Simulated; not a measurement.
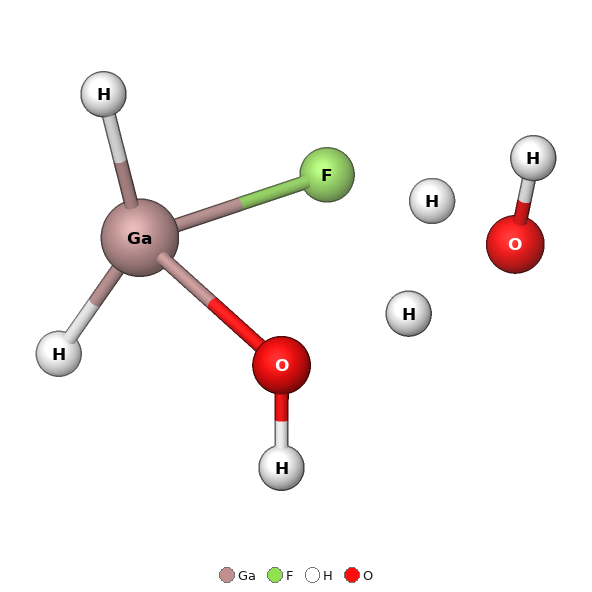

The picture shows the input geometry.

Input:

```yaml
crystal:
  periodic: [false, false, false]
  atoms:
    - {symbol: Ga, position_ang: [-1.351819, 0.547973, -0.580674]}
    - {symbol: F, position_ang: [0.510193, 0.315950, -1.579036]}
    - {symbol: H, position_ang: [-2.307693, -0.428532, -1.319934]}
    - {symbol: H, position_ang: [-1.319541, 2.033758, -0.133305]}
    - {symbol: H, position_ang: [0.662284, -0.525959, 0.920785]}
    - {symbol: O, position_ang: [-0.592775, -0.558442, 1.154149]}
    - {symbol: H, position_ang: [1.285860, -0.003214, -0.712857]}
    - {symbol: O, position_ang: [1.808990, -0.353040, 0.390668]}
    - {symbol: H, position_ang: [-0.859666, -1.483764, 1.078791]}
    - {symbol: H, position_ang: [2.164166, 0.455369, 0.781514]}
basis:
  gaussian: {orbitals: def2-SVP}
hamiltonian: {xc: pbe0, dispersion: d4}
saddle:
  f_tol: 0.04
  max_steps: 70
  order_check: false
  mode_guess:
    - [-0.5299, -0.3953, 1.2607]
    - [1.5194, -0.3739, 0.2487]
    - [0.0000, 0.0000, 0.0000]
    - [0.0000, 0.0000, 0.0000]
    - [1.8821, 0.1610, -0.5985]
    - [-1.3289, 0.4790, -0.6083]
    - [-1.0551, 0.5401, -1.5871]
    - [-0.4875, -0.4110, 1.2844]
    - [0.0000, 0.0000, 0.0000]
    - [0.0000, 0.0000, 0.0000]
```

What the program printed (its end):

```
these checks for a lower state are left out or cut short: starts, cluster_reference, orbital_swaps, neighbouring_geometries, increment
1085 factors; integrals over basis functions are off by at most 9.2e-4 eV
mean field -59260.99179354 eV, -2177.8012798697 hartree, gradient 4.4e-6 eV, S^2 0.000000; 0 other end points of the search recorded, 0 dependent functions left out
the calculation of the forces begins
reference -59260.99182882 eV, -2177.8012811663 hartree; 31, 31 occupied and 73, 73 virtual orbitals, 1085 factors
these checks for a lower state are left out or cut short: stability, starts, cluster_reference, orbital_swaps, neighbouring_geometries, increment
1085 factors; integrals over basis functions are off by at most 9.2e-4 eV
mean field -59260.99039430 eV, -2177.8012284485 hartree, gradient 8.1e-7 eV, S^2 0.000000; 0 other end points of the search recorded, 0 dependent functions left out
the calculation of the forces begins
reference -59260.99042958 eV, -2177.8012297452 hartree; 31, 31 occupied and 73, 73 virtual orbitals, 1085 factors
these checks for a lower state are left out or cut short: stability, starts, cluster_reference, orbital_swaps, neighbouring_geometries, increment
1085 factors; integrals over basis functions are off by at most 9.3e-4 eV
mean field -59260.98925209 eV, -2177.8011864730 hartree, gradient 1.2e-6 eV, S^2 0.000000; 0 other end points of the search recorded, 0 dependent functions left out
the calculation of the forces begins
reference -59260.98928737 eV, -2177.8011877695 hartree; 31, 31 occupied and 73, 73 virtual orbitals, 1085 factors
these checks for a lower state are left out or cut short: stability, starts, cluster_reference, orbital_swaps, neighbouring_geometries, increment
1085 factors; integrals over basis functions are off by at most 9.2e-4 eV
mean field -59260.99323509 eV, -2177.8013328456 hartree, gradient 1.0e-6 eV, S^2 0.000000; 0 other end points of the search recorded, 0 dependent functions left out
the calculation of the forces begins
reference -59260.99327037 eV, -2177.8013341420 hartree; 31, 31 occupied and 73, 73 virtual orbitals, 1085 factors
saddle step  70: F+E_penalty+E_count = -59261.06240596 eV  max|allowed force component| = 1.190e-1 eV/Å  curvature = +0.2482 eV/Å²  mode residual = 6.75e-1 eV/Å²  Δτ_max = 0.0507 Å  (1 rotations, 4 force calls, 70 SCF iters)  cluster: 3 rotations left out, max|force component along them| = 3.221e-7 eV/Å
Error: the saddle search did not converge after 70 steps: max|allowed force component| = 1.19e-1 eV/Å (threshold 4.0e-2). At the last step the curvature along the mode is +0.248 eV/Å² (extrapolated from the last rotation, not read by a force call), not resolved as negative, so the search is still climbing. That curvature's residual is 6.75e-1 eV/Å². Where the curvature misses the negative of `saddle.curvature_tol` by less than that, a larger `saddle.rotation.max_rotations` or a tighter `saddle.rotation.residual_tol` may find a negative one. To go on, start nearer the saddle, give a better `saddle.mode_guess`, or set a larger `saddle.max_steps` (a set value also replaces the default of 250 for a search that goes on from a second negative curvature), or search again from the last step's geometry and mode. From 62 of its steps before the last this search moved with no negative curvature along its mode to follow. A search started from a geometry of this one does not count those moves and, where it converges, warns only of its own. Where this run's directory can be resumed (`checkpoint.write`), a resume goes on for up to `saddle.max_steps` more
F+E_penalty+E_count at the last step = -59261.06240596 eV
to start another search from the last step: its geometry and its mode (saddle.mode_guess, Cartesian):
  atoms:
    - { symbol: Ga, position_ang: [-2.70855031, 0.19243587, -0.28008539] }
    - { symbol: F, position_ang: [1.33277820, -0.36150081, -0.88880517] }
    - { symbol: H, position_ang: [-2.79667114, -0.31972326, -1.75843951] }
    - { symbol: H, position_ang: [-1.88658609, 1.38138423, 0.30089084] }
    - { symbol: H, position_ang: [4.56667874, -0.01593044, 0.31471776] }
    - { symbol: O, position_ang: [-3.74108578, -0.60712669, 0.94563307] }
    - { symbol: H, position_ang: [2.17607311, -0.18161331, -0.52725806] }
    - { symbol: O, position_ang: [3.65317388, 0.28814881, 0.30579506] }
    - { symbol: H, position_ang: [-4.23141518, -1.37504891, 0.63454431] }
    - { symbol: H, position_ang: [3.63560356, 0.99907350, 0.95310809] }
  mode_guess:
    - [-0.24681178, -0.04117388, 0.03316550]
    - [0.08421730, -0.04807375, -0.21261060]
    - [-0.14842823, -0.05365153, 0.03021030]
    - [-0.12664835, -0.11120379, 0.01622812]
    - [0.44090435, 0.23188345, 0.03147684]
    - [-0.38072391, 0.07007948, -0.00541491]
    - [0.07412211, -0.04878452, -0.21862097]
    - [0.35600184, -0.01623415, 0.14453452]
    - [-0.34192073, 0.02974260, 0.03326433]
    - [0.28928739, -0.01258391, 0.14776685]
```

The run did not converge.

The run behind this (10 atoms in its input) lasted 3.6 min of wall time on 4 threads (processor not recorded). The program was a development build.
